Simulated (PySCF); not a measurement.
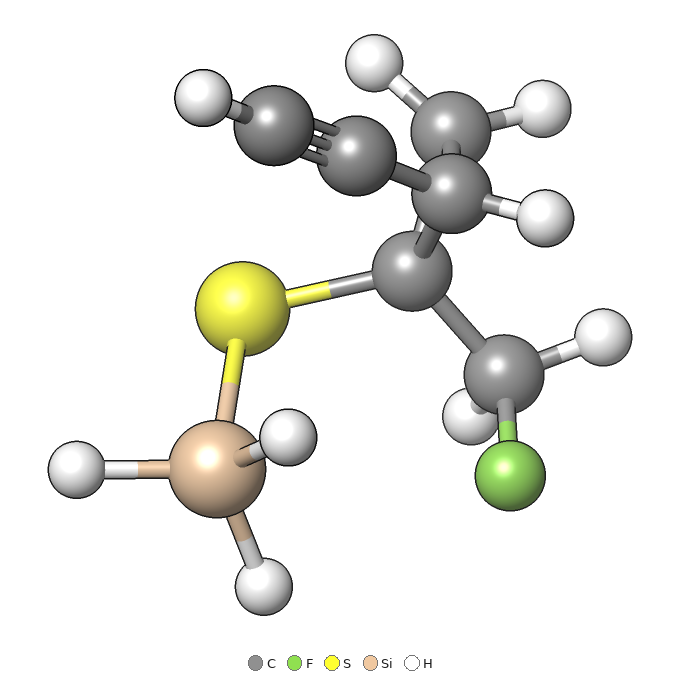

Rendered structure (ball-and-stick style).

Computed geometry: GFN2-xTB optimisation. No frequency run is at hand to confirm it as a minimum.

Describe the molecule.

Formula C₆H₉FSSi. Its SMILES string is `C#C[C@@H]1C[C@]1(CF)S[SiH3]`. Independent rings (smallest set): 1 of 3 members. Among its groups: alkyne, C–F bond, Si–H bond. The point group is C1. Coordination, clear cases only: 2 C linear; 1 C tetrahedral; 1 S bent; 1 Si tetrahedral.

More results for the same structure follow; atom numbers are the same in all pictures, views and colours differ.

Quadrupole coupling

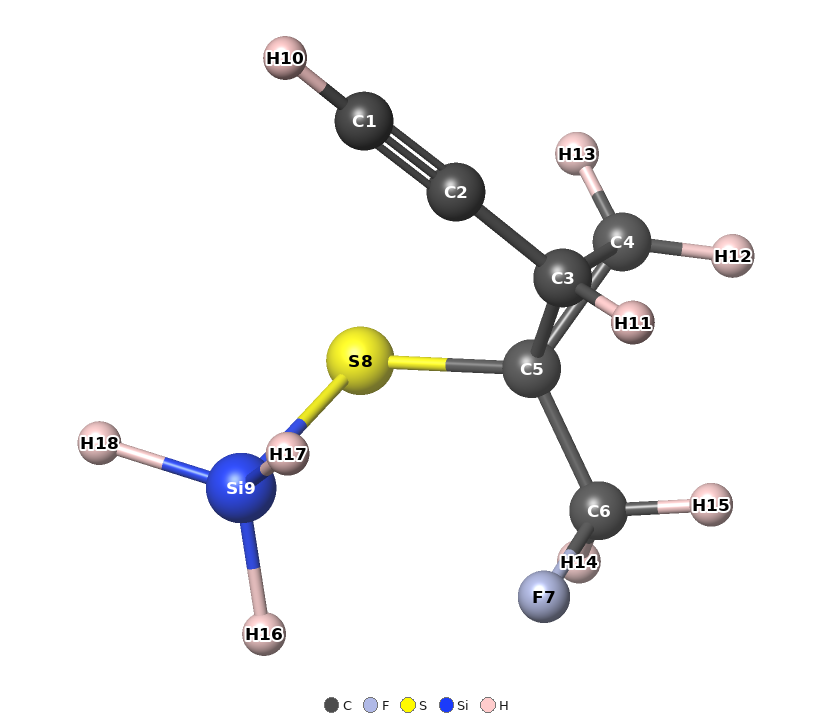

No frequency run is at hand to confirm it as a minimum. Electric field gradients from the ground-state density, PBE0/pcSseg-1 (PySCF 2.14.0), non-relativistic apart from any core potentials.

Give the largest field-gradient component, the quadrupole coupling constant and the asymmetry for 33S at S8 (Q = −67.81 mb), 2H at H10 (Q = 2.86 mb), 2H at H11 (Q = 2.86 mb), 2H at H12 (Q = 2.86 mb), 2H at H13 (Q = 2.86 mb).

```csv
atom,V_zz (a.u.),e²qQ/h (MHz),η
S8,−2.425,38.6,0.88
H10,0.398,0.268,0.01
H11,0.314,0.211,0.10
H12,0.328,0.220,0.06
H13,0.325,0.218,0.06
```

Electronic properties

No frequency run is at hand to confirm it as a minimum. Properties computed with PBE0/pcSseg-1, gas phase (PySCF 2.14.0).

**Estimate the dipole moment.**

1.46 D.

**Estimate the HOMO energy (Kohn–Sham orbital).**

−6.86 eV.

**Estimate the LUMO energy (Kohn–Sham orbital).**

0.42 eV.

Charges

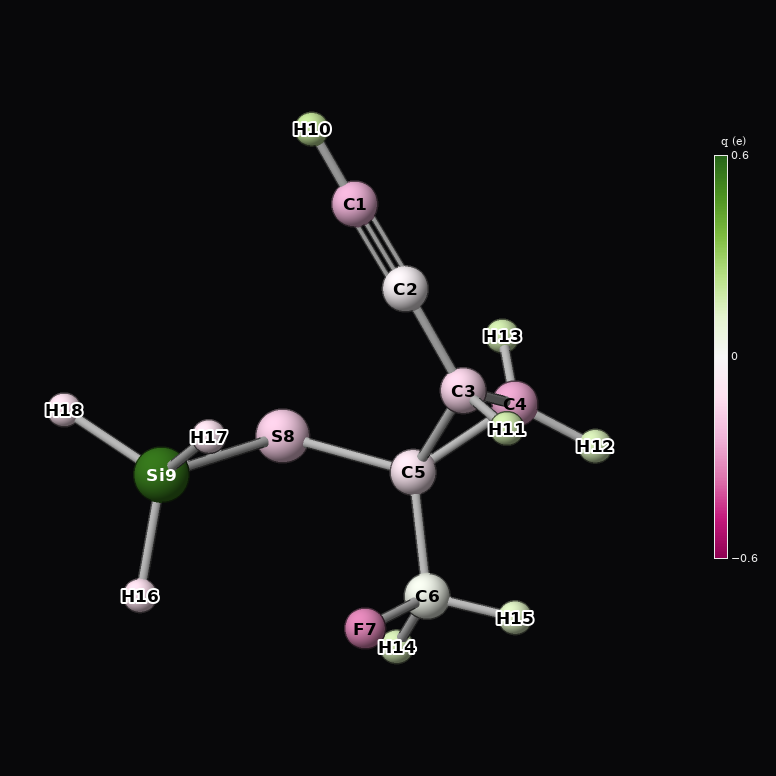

Atoms are coloured by their IAO charges. No frequency run is at hand to confirm it as a minimum. Method: PBE0/pcSseg-1, gas phase (PySCF 2.14.0).

**Which atom carries the highest charge (most positive or least negative)?**

Si9 (0.55 e).

**And the lowest?**

F7 (−0.33 e).

List the IAO charges.

```tsv
atom	value (e)
C1	−0.24
C2	−0.02
C3	−0.15
C4	−0.27
C5	−0.09
C6	0.04
F7	−0.33
S8	−0.17
Si9	0.55
H10	0.20
H11	0.17
H12	0.16
H13	0.17
H14	0.16
H15	0.14
H16	−0.12
H17	−0.10
H18	−0.11
```

The geometry is semi-empirical. Around Si such bond lengths and angles can be off by a tenth of an ångström or more and by several degrees, and values that hang on the shape move with them.

The PBE0/pcSseg-1 NMR shielding run behind this (18 atoms in its input) took 67 s of wall time on one thread (processor not recorded).
